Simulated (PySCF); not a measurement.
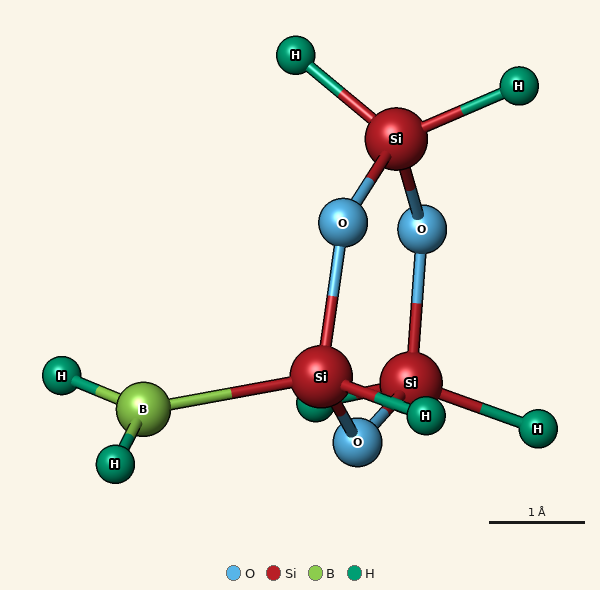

*The structure as given in the input (ball-and-stick view, seen at a tilt).*

Bond lengths as drawn: B–H 1.14 to 1.19 Å, B–Si 1.96 Å, H–Si 1.44 to 1.48 Å and O–Si 1.59 to 1.65 Å.

BSi3H7O3: geometry relaxation

The run: geometry relaxation of BSi3H7O3. Method and program: PBE0-D3(BJ)/def2-SVP geometry optimisation, gas phase (PySCF 2.14.0).

### Input file
```
{"job": {"xc": "PBE0", "basis": "def2-SVP", "d3": "d3bj", "grid": 2, "kind": "geom", "shake": 0.01}, "charge": 0, "multiplicity": 1}
O      0.539505    -0.865074     0.996898
Si    -0.952665    -0.651061     1.652139
O     -1.755469     0.542939     0.872297
Si    -1.221104     1.533318    -0.321069
O      0.244970     1.126632    -0.785513
Si     1.273061    -0.019836    -0.221935
B      1.708474    -1.257495    -1.674202
H     -1.675999    -1.865054     1.393742
H     -0.757668    -0.205706     3.048232
H     -1.207564     2.873378     0.243395
H     -2.134188     1.261627    -1.443216
H      2.283277     0.769604     0.518335
H      0.861536    -1.880399    -2.239096
H      2.787357    -1.377482    -2.025599
```

The first line tells a small driver script what to run in PySCF; the rest is the geometry in Å.

Launched with:
```bash
OMP_NUM_THREADS=1 python <driver script> task.json out
```

### The program's output
```
step   0  E = -1122.30224029  max force = 0.045166
step   1  E = -1122.31940265  max force = 0.008053
step   2  E = -1122.31989597  max force = 0.002307
step   3  E = -1122.31995390  max force = 0.000800
step   4  E = -1122.31996868  max force = 0.000817
step   5  E = -1122.31999453  max force = 0.000743
step   6  E = -1122.32001752  max force = 0.001196
step   7  E = -1122.32005767  max force = 0.001451
step   8  E = -1122.32009494  max force = 0.001017
step   9  E = -1122.32011478  max force = 0.000392
step  10  E = -1122.32011834  max force = 0.000210
optimisation converged
```

### Trajectory as extended XYZ (Å, eV, eV/Å), 11 frames, from step=0 to step=10
```
14
Properties=species:S:1:pos:R:3:forces:R:3 step=0 energy=-30539.39949
O     0.5395   -0.8651    0.9969    0.0631  -0.2893  -0.1227
Si   -0.9527   -0.6511    1.6521    0.1917   0.0992   0.6926
O    -1.7555    0.5429    0.8723   -0.1894   0.0092   0.2323
Si   -1.2211    1.5333   -0.3211   -2.3225   0.5930  -0.0712
O     0.2450    1.1266   -0.7855    1.4179  -0.0761  -1.0263
Si    1.2731   -0.0198   -0.2219    0.8579   0.2134   1.0308
B     1.7085   -1.2575   -1.6742   -1.0069   0.0201   0.0614
H    -1.6760   -1.8651    1.3937   -0.5988  -0.9272   0.2346
H    -0.7577   -0.2057    3.0482   -0.1318  -0.2288   0.2736
H    -1.2076    2.8734    0.2434   -0.0768   0.7334  -0.0188
H    -2.1342    1.2616   -1.4432   -0.2414   0.3731  -0.3319
H     2.2833    0.7696    0.5183    0.5758  -0.0306  -0.2234
H     0.8615   -1.8804   -2.2391   -0.2902  -0.1512  -0.0668
H     2.7874   -1.3775   -2.0256    1.7515  -0.3380  -0.6641
14
Properties=species:S:1:pos:R:3:forces:R:3 step=1 energy=-30539.86650
O     0.5278   -0.8582    1.0079   -0.0700   0.0368  -0.0708
Si   -0.9814   -0.6865    1.6983    0.2259   0.3359  -0.2889
O    -1.7644    0.5396    0.8810    0.0969   0.0292   0.0139
Si   -1.2953    1.5750   -0.3439   -0.1415  -0.3451   0.2484
O     0.2378    1.1362   -0.7875    0.2601  -0.0928  -0.1120
Si    1.3203   -0.0048   -0.2024   -0.3160   0.1963   0.4141
B     1.7835   -1.2649   -1.6915   -0.1453   0.0247  -0.0286
H    -1.7436   -1.9390    1.5217   -0.0861  -0.1506   0.0468
H    -0.8214   -0.3084    3.1280   -0.0459  -0.0423  -0.0090
H    -1.2893    2.9678    0.1643   -0.0292   0.0754  -0.0113
H    -2.2187    1.3929   -1.4925   -0.0077   0.0710  -0.0272
H     2.4335    0.7408    0.4541    0.0579  -0.0427  -0.0835
H     0.9024   -1.8824   -2.2368   -0.0462  -0.0249   0.0088
H     2.9025   -1.4228   -2.0863    0.2472  -0.0709  -0.1006
14
Properties=species:S:1:pos:R:3:forces:R:3 step=2 energy=-30539.87993
O     0.5336   -0.8503    1.0109   -0.0266   0.0307  -0.0202
Si   -0.9768   -0.6857    1.6896    0.0514   0.0342  -0.0859
O    -1.7655    0.5334    0.8772    0.0434   0.0319  -0.0134
Si   -1.2950    1.5663   -0.3423   -0.0933  -0.0847   0.0873
O     0.2456    1.1419   -0.7844    0.1186  -0.0275  -0.0396
Si    1.3254    0.0077   -0.1903   -0.0732   0.0441   0.0944
B     1.7790   -1.2594   -1.6886   -0.0282   0.0218   0.0249
H    -1.7350   -1.9518    1.5213    0.0000  -0.0119   0.0205
H    -0.8341   -0.3139    3.1214   -0.0186  -0.0130   0.0115
H    -1.3019    2.9637    0.1639   -0.0128   0.0078  -0.0087
H    -2.2111    1.3986   -1.5003    0.0056   0.0209  -0.0054
H     2.4564    0.7433    0.4447    0.0127  -0.0122  -0.0164
H     0.8745   -1.8688   -2.2081    0.0014  -0.0183  -0.0185
H     2.8986   -1.4399   -2.1006    0.0196  -0.0239  -0.0304
14
Properties=species:S:1:pos:R:3:forces:R:3 step=3 energy=-30539.88150
O     0.5386   -0.8432    1.0141   -0.0004   0.0232   0.0195
Si   -0.9729   -0.6859    1.6867   -0.0021  -0.0406   0.0036
O    -1.7640    0.5296    0.8742    0.0133   0.0207  -0.0094
Si   -1.2939    1.5632   -0.3416   -0.0411  -0.0006   0.0058
O     0.2523    1.1479   -0.7814    0.0380   0.0173   0.0029
Si    1.3298    0.0153   -0.1844   -0.0088  -0.0250  -0.0338
B     1.7692   -1.2575   -1.6858    0.0129   0.0114   0.0180
H    -1.7233   -1.9580    1.5201    0.0055   0.0075   0.0022
H    -0.8435   -0.3179    3.1210   -0.0035  -0.0008   0.0020
H    -1.3120    2.9612    0.1642   -0.0008  -0.0032  -0.0013
H    -2.2027    1.4002   -1.5058    0.0025  -0.0021  -0.0013
H     2.4696    0.7444    0.4418   -0.0014  -0.0034   0.0001
H     0.8607   -1.8659   -2.2017    0.0015   0.0015  -0.0001
H     2.8859   -1.4481   -2.1069   -0.0155  -0.0060  -0.0082
14
Properties=species:S:1:pos:R:3:forces:R:3 step=4 energy=-30539.88191
O     0.5426   -0.8387    1.0169    0.0090   0.0173   0.0240
Si   -0.9704   -0.6873    1.6862   -0.0116  -0.0331   0.0124
O    -1.7619    0.5270    0.8722    0.0031   0.0095  -0.0031
Si   -1.2929    1.5624   -0.3417   -0.0146   0.0069  -0.0137
O     0.2566    1.1528   -0.7791    0.0092   0.0244   0.0159
Si    1.3326    0.0185   -0.1830    0.0087  -0.0273  -0.0420
B     1.7641   -1.2563   -1.6846    0.0064   0.0069   0.0097
H    -1.7158   -1.9620    1.5184    0.0014   0.0056  -0.0039
H    -0.8481   -0.3201    3.1214    0.0020   0.0005  -0.0010
H    -1.3176    2.9599    0.1650    0.0026  -0.0026  -0.0001
H    -2.1972    1.3987   -1.5093    0.0001  -0.0065   0.0010
H     2.4756    0.7445    0.4402   -0.0018   0.0008   0.0039
H     0.8493   -1.8602   -2.1945    0.0018  -0.0015  -0.0019
H     2.8768   -1.4538   -2.1136   -0.0163  -0.0009  -0.0010
14
Properties=species:S:1:pos:R:3:forces:R:3 step=5 energy=-30539.88261
O     0.5543   -0.8269    1.0252    0.0253   0.0069   0.0275
Si   -0.9632   -0.6912    1.6857   -0.0214  -0.0024   0.0044
O    -1.7560    0.5205    0.8680   -0.0138  -0.0126   0.0129
Si   -1.2899    1.5611   -0.3413    0.0358   0.0055  -0.0382
O     0.2674    1.1663   -0.7712   -0.0353   0.0308   0.0358
Si    1.3402    0.0264   -0.1803    0.0149  -0.0221  -0.0343
B     1.7481   -1.2533   -1.6829   -0.0083  -0.0080  -0.0116
H    -1.6972   -1.9711    1.5110   -0.0048   0.0007  -0.0104
H    -0.8572   -0.3262    3.1229    0.0098   0.0005  -0.0028
H    -1.3306    2.9574    0.1671    0.0051   0.0003  -0.0001
H    -2.1837    1.3919   -1.5163   -0.0044  -0.0091   0.0048
H     2.4910    0.7453    0.4362   -0.0010   0.0020   0.0019
H     0.8204   -1.8491   -2.1796   -0.0014  -0.0001   0.0026
H     2.8502   -1.4656   -2.1301   -0.0005   0.0075   0.0076
14
Properties=species:S:1:pos:R:3:forces:R:3 step=6 energy=-30539.88324
O     0.5681   -0.8145    1.0350    0.0320   0.0022   0.0243
Si   -0.9549   -0.6950    1.6853   -0.0224   0.0208  -0.0099
O    -1.7501    0.5139    0.8650   -0.0212  -0.0243   0.0247
Si   -1.2868    1.5599   -0.3402    0.0615  -0.0001  -0.0446
O     0.2779    1.1809   -0.7606   -0.0536   0.0268   0.0419
Si    1.3481    0.0341   -0.1781    0.0100  -0.0128  -0.0170
B     1.7292   -1.2501   -1.6825   -0.0186  -0.0181  -0.0240
H    -1.6777   -1.9796    1.5004   -0.0069  -0.0032  -0.0105
H    -0.8631   -0.3340    3.1244    0.0116  -0.0008  -0.0027
H    -1.3432    2.9551    0.1691    0.0037   0.0025  -0.0009
H    -2.1709    1.3824   -1.5213   -0.0068  -0.0070   0.0057
H     2.5076    0.7460    0.4297    0.0020   0.0014  -0.0022
H     0.7886   -1.8385   -2.1641   -0.0031   0.0006   0.0042
H     2.8209   -1.4752   -2.1478    0.0117   0.0118   0.0111
14
Properties=species:S:1:pos:R:3:forces:R:3 step=7 energy=-30539.88433
O     0.5966   -0.7903    1.0546    0.0321  -0.0007   0.0173
Si   -0.9371   -0.7016    1.6846   -0.0183   0.0429  -0.0289
O    -1.7395    0.5015    0.8618   -0.0229  -0.0308   0.0348
Si   -1.2811    1.5576   -0.3363    0.0746  -0.0077  -0.0384
O     0.2960    1.2086   -0.7374   -0.0585   0.0142   0.0362
Si    1.3626    0.0481   -0.1750   -0.0029   0.0007   0.0088
B     1.6898   -1.2441   -1.6836   -0.0256  -0.0272  -0.0341
H    -1.6390   -1.9945    1.4778   -0.0059  -0.0070  -0.0063
H    -0.8695   -0.3511    3.1273    0.0096  -0.0027  -0.0009
H    -1.3670    2.9511    0.1729   -0.0008   0.0040  -0.0019
H    -2.1481    1.3631   -1.5275   -0.0077  -0.0014   0.0049
H     2.5405    0.7462    0.4119    0.0065  -0.0013  -0.0092
H     0.7270   -1.8205   -2.1355   -0.0046   0.0024   0.0056
H     2.7624   -1.4888   -2.1810    0.0244   0.0147   0.0122
14
Properties=species:S:1:pos:R:3:forces:R:3 step=8 energy=-30539.88534
O     0.6290   -0.7632    1.0765    0.0200  -0.0009   0.0104
Si   -0.9159   -0.7077    1.6841   -0.0102   0.0420  -0.0331
O    -1.7286    0.4886    0.8615   -0.0133  -0.0220   0.0301
Si   -1.2755    1.5550   -0.3303    0.0523  -0.0116  -0.0170
O     0.3125    1.2374   -0.7105   -0.0368   0.0018   0.0151
Si    1.3765    0.0621   -0.1735   -0.0119   0.0078   0.0238
B     1.6443   -1.2381   -1.6866   -0.0210  -0.0251  -0.0311
H    -1.5945   -2.0093    1.4530   -0.0016  -0.0071  -0.0002
H    -0.8710   -0.3713    3.1307    0.0041  -0.0034   0.0009
H    -1.3924    2.9466    0.1771   -0.0047   0.0029  -0.0018
H    -2.1264    1.3423   -1.5302   -0.0055   0.0032   0.0020
H     2.5766    0.7451    0.3845    0.0085  -0.0035  -0.0129
H     0.6610   -1.8042   -2.1066   -0.0040   0.0033   0.0043
H     2.6982   -1.4978   -2.2151    0.0241   0.0125   0.0094
14
Properties=species:S:1:pos:R:3:forces:R:3 step=9 energy=-30539.88588
O     0.6523   -0.7438    1.0921    0.0048   0.0022   0.0026
Si   -0.8996   -0.7104    1.6850   -0.0016   0.0181  -0.0179
O    -1.7217    0.4808    0.8652    0.0005  -0.0039   0.0135
Si   -1.2729    1.5530   -0.3240    0.0109  -0.0083   0.0028
O     0.3205    1.2554   -0.6920   -0.0056  -0.0052  -0.0045
Si    1.3838    0.0704   -0.1746   -0.0127   0.0049   0.0202
B     1.6113   -1.2351   -1.6909   -0.0083  -0.0130  -0.0172
H    -1.5616   -2.0181    1.4378    0.0021  -0.0034   0.0033
H    -0.8677   -0.3855    3.1343   -0.0008  -0.0021   0.0015
H    -1.4098    2.9436    0.1810   -0.0045   0.0006  -0.0006
H    -2.1156    1.3288   -1.5279   -0.0014   0.0039  -0.0004
H     2.6014    0.7426    0.3568    0.0063  -0.0035  -0.0098
H     0.6177   -1.7974   -2.0912   -0.0018   0.0029   0.0017
H     2.6557   -1.4989   -2.2370    0.0123   0.0067   0.0048
14
Properties=species:S:1:pos:R:3:forces:R:3 step=10 energy=-30539.88598
O     0.6574   -0.7400    1.0951   -0.0021   0.0075  -0.0033
Si   -0.8952   -0.7093    1.6872    0.0035  -0.0033  -0.0016
O    -1.7208    0.4808    0.8703    0.0065   0.0064   0.0012
Si   -1.2741    1.5527   -0.3204   -0.0108  -0.0018   0.0073
O     0.3186    1.2567   -0.6898    0.0078  -0.0080  -0.0084
Si    1.3830    0.0703   -0.1774   -0.0085  -0.0006   0.0084
B     1.6047   -1.2360   -1.6951    0.0001  -0.0024  -0.0047
H    -1.5544   -2.0184    1.4385    0.0025  -0.0003   0.0029
H    -0.8628   -0.3873    3.1372   -0.0017  -0.0005   0.0010
H    -1.4127    2.9435    0.1835   -0.0021  -0.0005   0.0005
H    -2.1189    1.3271   -1.5227    0.0007   0.0018  -0.0007
H     2.6060    0.7408    0.3437    0.0027  -0.0018  -0.0040
H     0.6122   -1.8005   -2.0947   -0.0005   0.0016   0.0000
H     2.6508   -1.4950   -2.2409    0.0019   0.0019   0.0013
```

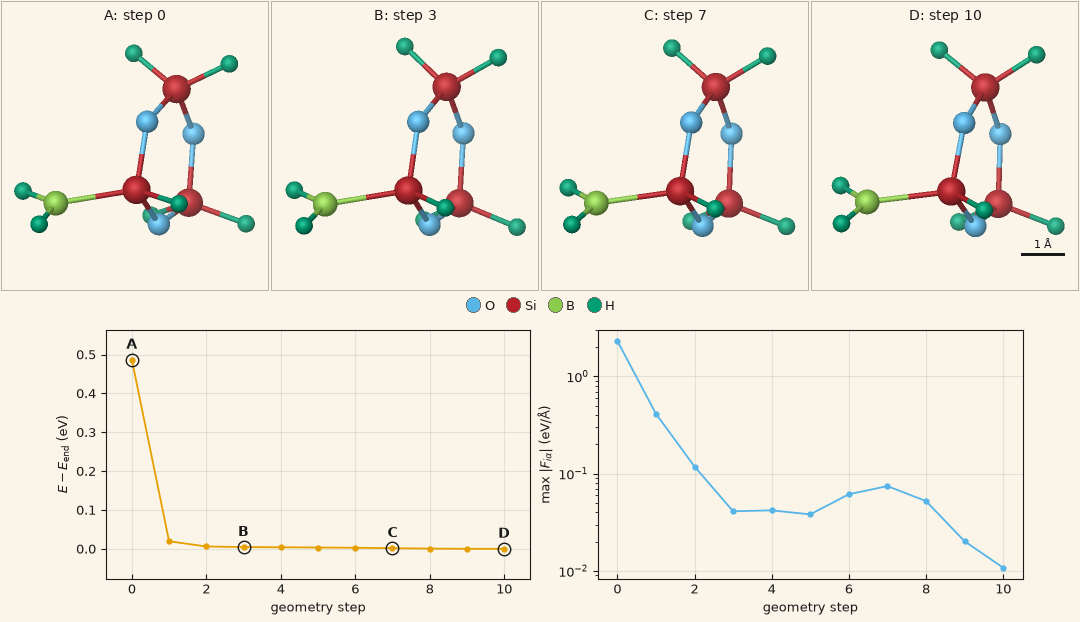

*Frames of the relaxation (ball-and-stick view, seen at a tilt) above the curves, on which the letters mark them (steps are counted from 0).*

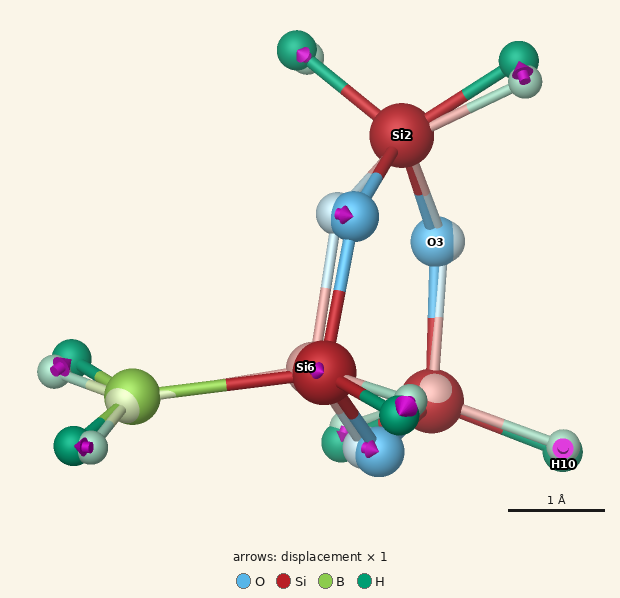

*Start (faint) and end (solid) with the displacements as pink arrows, at true length (ball-and-stick view, seen at a tilt). The two geometries are laid on each other by the best rigid fit.*

The energy falls by 0.486 eV in 10 geometry steps. The largest force component goes from 2.3 to 0.011 eV/Å. H12 moves most after the best rigid fit: 0.33 Å. Largest moves by element: H 0.33 Å, O 0.19 Å, Si 0.17 Å, B 0.07 Å. Among the contacts that change: Si4–O5 1.591 → 1.662 Å, B7–H14 1.141 → 1.208 Å, Si6–B7 1.957 → 2.015 Å, Si2–H8 1.437 → 1.487 Å. Among the angles that change: H8–Si2–H9 119.4° → 111.3°, H10–Si4–H11 118.2° → 111.3°, B7–Si6–H12 123.8° → 117.7°. (Atoms are counted from 1 in the order of the input.)

### Summary

```tsv
quantity	value
outcome	converged
total energy	−1122.320118 hartree
dipole moment	0.55 D
point group	C1
hardware	1 CPU thread, shared host
wall time	2 min
peak memory	0.76 GiB
```

Hardware used: one thread of Arm Neoverse V2. The machine was shared with other jobs.
